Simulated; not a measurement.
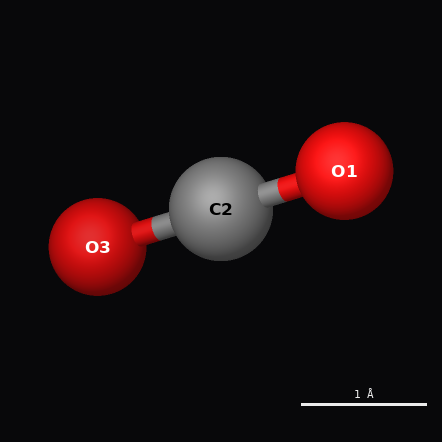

The atoms are numbered. Computed geometry: PBE0-D4/def2-TZVP optimisation. No frequency run is at hand to confirm it as a minimum.

Question: What is the geometry at C2?

Answer: C2 has 2 neighbours (O1 at 1.16, O3 at 1.16 Å); the arrangement is linear.

Timing: the PBE0-D4/def2-TZVP relaxation behind this (3 atoms in its input) needed 4.4 s of wall time on 2 threads of Arm Neoverse V1. The host was shared, and the program was a development build.
